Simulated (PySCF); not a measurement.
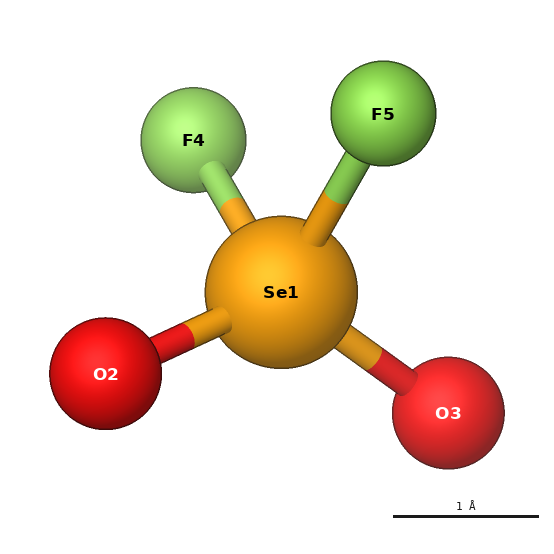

The view is orthographic, and the bar gives the scale. Computed geometry: PBE0/def2-TZVP optimisation.

Write Cartesian coordinates in Å in the frame of the picture: x to the right, y up, z towards the viewer, origin at the mean of the atomic positions.

```xyz
5
SeO2F2
Se  -0.01  -0.18   0.02
O   -1.23  -0.74   0.84
O    1.15  -1.02  -0.64
F   -0.62   0.88  -1.16
F    0.70   1.06   0.93
```

Timing: the calculation behind this (5 atoms in its input) took 6.4 min on 2 threads (processor not recorded).
